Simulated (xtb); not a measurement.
**Molecular dynamics of C3H8B2 (part 1 of 2)**

- system: C3H8B2
- method: GFN2-xTB (xtb 6.7.1)

The geometry was optimised with GFN2-xTB.

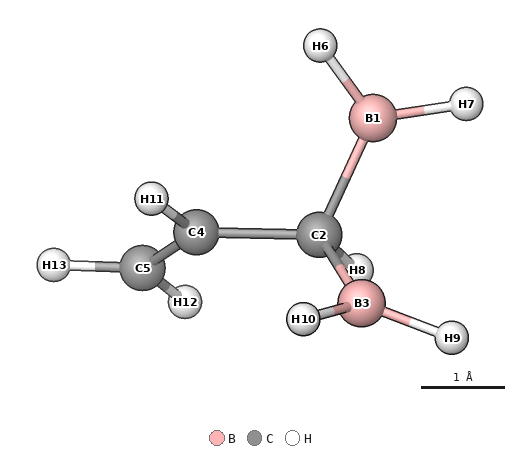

Fig. 1: The input geometry (ball-and-stick view, seen at a tilt; atoms are numbered from 1 in the order of the input). Bond lengths as drawn: B–C 1.57 Å, B–H 1.17 Å, C–C 1.32 to 1.49 Å and C–H 1.08 to 1.10 Å.

Input (struc.xyz):
```
13
start
B     -0.95452400     0.79712000     1.23472200
C     -0.35763800     0.23696100    -0.10863300
B      0.15874000     1.53889800    -0.82470500
C      0.69141900    -0.80785500     0.08224900
C      0.60870600    -2.03396100    -0.40217800
H     -0.34901100     0.71135900     2.23090100
H     -2.00604400     1.30726600     1.23428600
H     -1.18576300    -0.16580800    -0.70116800
H     -0.60059700     2.24357200    -1.36580100
H      1.29618700     1.80798400    -0.81216000
H      1.55686700    -0.50759900     0.65698000
H     -0.24198300    -2.36284000    -0.97850500
H      1.38365000    -2.76509800    -0.24600900
```

File input.inp:
```
$md
   temp=300
   time=0.2
   step=0.1
   dump=20
   hmass=1
   shake=0
   nvt=false
$end
```

Launched with:
```bash
xtb --gfn 2 -I input.inp -u 0 --md -- struc.xyz | tee struc.out
```

The program's output:
```
* xtb version 6.7.1
   ID    Z sym.   atoms
    1    5 B      1, 3
    2    6 C      2, 4, 5
    3    1 H      6-13

           -------------------------------------------------
          |                Calculation Setup                |
           -------------------------------------------------

          program call               : xtb --gfn 2 -I input.inp -u 0 --md -- struc.xyz
          coordinate file            : struc.xyz
          omp threads                :                     1

           -------------------------------------------------
          |                 G F N 2 - x T B                 |
           -------------------------------------------------

      * Hamiltonian:
        H0-scaling (s, p, d)           1.850000    2.230000    2.230000
        zeta-weighting                 0.500000
      * Dispersion:
        s8                             2.700000
        a1                             0.520000
        a2                             5.000000
        s9                             5.000000
      * Repulsion:
        kExp                           1.500000    1.000000
        rExp                           1.000000
      * Coulomb:
        alpha                          2.000000
        third order                    shell-resolved
        anisotropic                    true
        a3                             3.000000
        a5                             4.000000
        cn-shift                       1.200000
        cn-exp                         4.000000
        max-rad                        5.000000

          ...................................................
          :                      SETUP                      :
          :.................................................:
          :  # basis functions                  28          :
          :  # atomic orbitals                  28          :
          :  # shells                           18          :
          :  # electrons                        26          :
          :  max. iterations                   250          :
          :  Hamiltonian                  GFN2-xTB          :
          :  restarted?                      false          :
          :  GBSA solvation                  false          :
          :  PC potential                    false          :
          :  electronic temp.          300.0000000     K    :
          :  accuracy                    1.0000000          :
          :  -> integral cutoff          0.2500000E+02      :
          :  -> integral neglect         0.1000000E-07      :
          :  -> SCF convergence          0.1000000E-05 Eh   :
          :  -> wf. convergence          0.1000000E-03 e    :
          :  Broyden damping             0.4000000          :
          :  net charge                          0          :
          :  unpaired electrons                  0          :
          ...................................................

 iter      E             dE          RMSdq      gap      omega  full diag
   1    -12.8257140 -0.128257E+02  0.968E+00    4.42       0.0  T
   2    -13.0877125 -0.261999E+00  0.657E+00    1.60       1.0  T
   3    -13.0930443 -0.533177E-02  0.329E+00    3.26       1.0  T
   4    -13.1072433 -0.141990E-01  0.109E+00    2.60       1.0  T
   5    -13.1176421 -0.103989E-01  0.447E-01    2.87       1.0  T
   6    -13.1188414 -0.119927E-02  0.212E-01    2.82       1.0  T
   7    -13.1191515 -0.310146E-03  0.688E-02    2.77       1.0  T
   8    -13.1191792 -0.276291E-04  0.183E-02    2.78       1.5  T
   9    -13.1191792 -0.800324E-07  0.153E-02    2.77       1.8  T
  10    -13.1191822 -0.294651E-05  0.213E-03    2.78      13.0  T
  11    -13.1191822 -0.340258E-07  0.628E-04    2.78      44.2  T
  12    -13.1191822 -0.553089E-08  0.138E-04    2.78     200.5  T

   *** convergence criteria satisfied after 12 iterations ***

         #    Occupation            Energy/Eh            Energy/eV
      -------------------------------------------------------------
         1        2.0000           -0.6096885             -16.5905
       ...           ...                  ...                  ...
         7        2.0000           -0.4777205             -12.9994
         8        2.0000           -0.4441114             -12.0849
         9        2.0000           -0.4360372             -11.8652
        10        2.0000           -0.4313440             -11.7375
        11        2.0000           -0.4287828             -11.6678
        12        2.0000           -0.4128420             -11.2340
        13        2.0000           -0.3787663             -10.3068 (HOMO)
        14                         -0.2767859              -7.5317 (LUMO)
        15                         -0.2220136              -6.0413
        16                         -0.1870685              -5.0904
        17                          0.1154424               3.1413
        18                          0.1381372               3.7589
       ...                                ...                  ...
        28                          0.6307013              17.1623
      -------------------------------------------------------------
                  HL-Gap            0.1019805 Eh            2.7750 eV
             Fermi-level           -0.3277761 Eh           -8.9192 eV

 SCC (total)                   0 d,  0 h,  0 min,  0.084 sec
 SCC setup                      ...        0 min,  0.000 sec (  0.161%)
 Dispersion                     ...        0 min,  0.000 sec (  0.139%)
 classical contributions        ...        0 min,  0.000 sec (  0.037%)
 integral evaluation            ...        0 min,  0.010 sec ( 11.984%)
 iterations                     ...        0 min,  0.064 sec ( 76.830%)
 molecular gradient             ...        0 min,  0.009 sec ( 10.588%)
 printout                       ...        0 min,  0.000 sec (  0.235%)

         :::::::::::::::::::::::::::::::::::::::::::::::::::::
         ::                     SUMMARY                     ::
         :::::::::::::::::::::::::::::::::::::::::::::::::::::
         :: total energy             -12.906814211517 Eh    ::
         :: gradient norm              0.000086036043 Eh/a0 ::
         :: HOMO-LUMO gap              2.775029567633 eV    ::
         ::.................................................::
         :: SCC energy               -13.119171574438 Eh    ::
         :: -> isotropic ES            0.038412819502 Eh    ::
         :: -> anisotropic ES          0.007116783126 Eh    ::
         :: -> anisotropic XC          0.005931185141 Eh    ::
         :: -> dispersion             -0.006845307248 Eh    ::
         :: repulsion energy           0.212357362921 Eh    ::
         :: add. restraining           0.000000000000 Eh    ::
         :: total charge              -0.000000000000 e     ::
         :::::::::::::::::::::::::::::::::::::::::::::::::::::

           -------------------------------------------------
          |                Property Printout                |
           -------------------------------------------------

    * Orbital Energies and Occupations

         #    Occupation            Energy/Eh            Energy/eV
      -------------------------------------------------------------
         1        2.0000           -0.6096885             -16.5905
         2        2.0000           -0.5760351             -15.6747
         3        2.0000           -0.5366322             -14.6025
         4        2.0000           -0.5097139             -13.8700
         5        2.0000           -0.5052198             -13.7477
         6        2.0000           -0.4814030             -13.0996
         7        2.0000           -0.4777205             -12.9994
         8        2.0000           -0.4441114             -12.0849
         9        2.0000           -0.4360372             -11.8652
        10        2.0000           -0.4313440             -11.7375
        11        2.0000           -0.4287828             -11.6678
        12        2.0000           -0.4128420             -11.2340
        13        2.0000           -0.3787663             -10.3068 (HOMO)
        14                         -0.2767859              -7.5317 (LUMO)
        15                         -0.2220136              -6.0413
        16                         -0.1870685              -5.0904
        17                          0.1154424               3.1413
        18                          0.1381372               3.7589
        19                          0.1989909               5.4148
        20                          0.2064468               5.6177
        21                          0.2372916               6.4570
        22                          0.2540791               6.9138
        23                          0.3502341               9.5304
        24                          0.3610672               9.8251
       ...                                ...                  ...
        28                          0.6307013              17.1623
      -------------------------------------------------------------
                  HL-Gap            0.1019805 Eh            2.7750 eV
             Fermi-level           -0.3277761 Eh           -8.9192 eV

     #   Z          covCN         q      C6AA      α(0)
     1   5 B        2.799     0.246    17.626     7.016
     2   6 C        3.706    -0.152    23.594     6.944
     3   5 B        2.799     0.246    17.626     7.016
     4   6 C        2.887    -0.028    28.696     8.783
     5   6 C        2.837    -0.107    30.687     9.078
     6   1 H        0.939    -0.087     5.133     3.542
     7   1 H        0.939    -0.090     5.228     3.575
     8   1 H        0.924     0.064     2.149     2.293
     9   1 H        0.939    -0.090     5.229     3.575
    10   1 H        0.939    -0.087     5.133     3.542
    11   1 H        0.925     0.033     2.545     2.495
    12   1 H        0.926     0.023     2.686     2.563
    13   1 H        0.926     0.028     2.610     2.526

 Mol. C6AA /au·bohr⁶  :       1562.096942
 Mol. C8AA /au·bohr⁸  :      36511.410126
 Mol. α(0) /au        :         62.947989

Wiberg/Mayer (AO) data.
largest (>0.10) Wiberg bond orders for each atom

 ---------------------------------------------------------------------------
     #   Z sym  total        # sym  WBO       # sym  WBO       # sym  WBO
```

The xtb run behind this (13 atoms in its input) took 72 s (wall time) on one thread of Intel Xeon at 2.5 GHz (Skylake/Cascade Lake). The host was shared with other jobs, which can slow a run.
